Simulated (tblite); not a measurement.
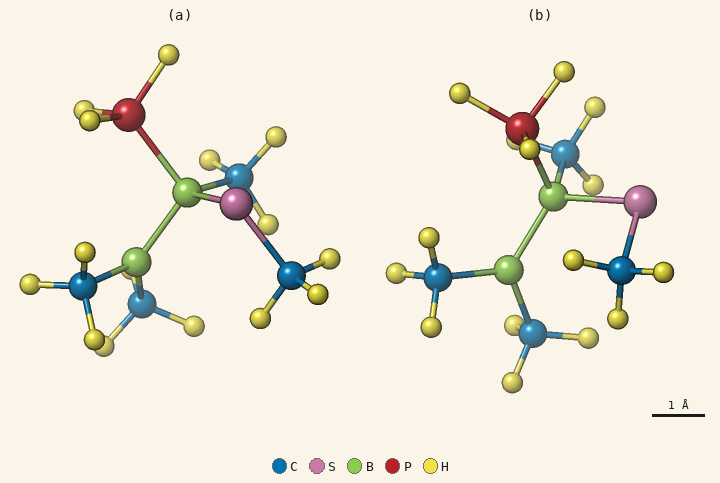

The structure of C4H15B2PS before (left) and after (right) a relaxation, at one scale.

Style: ball-and-stick. Shown face on.

Theory: GFN2-xTB geometry optimisation, gas phase (tblite 0.8.0). 

What changed between the two?

Answer. After 275 geometry steps the energy has fallen by 78.8 kJ/mol. An H atom moves most after the best rigid fit: 2.02 Å. Largest moves by element: H 2.02 Å, S 1.46 Å, C 1.06 Å, P 0.94 Å, B 0.56 Å. Some distances before and after: P–S 3.077 → 2.730 Å, B–P 1.907 → 1.988 Å, B–S 1.896 → 1.960 Å, H–P 1.410 → 1.379 Å. Bond angles that change, for instance: B–P–H 109.6° → 133.0°, S–B–P 108.0° → 87.5°, H–P–H 109.5° → 95.7°. Among other motions, groups turn about B–S by about 100°, B–B by about 65°, B–C by about 30°.

Run time: the GFN2-xTB geometry optimisation behind this (23 atoms in its input) took 4.7 s of wall time on one thread of Arm Neoverse N1, with a peak memory of 0.19 GiB. The host was shared with other jobs.
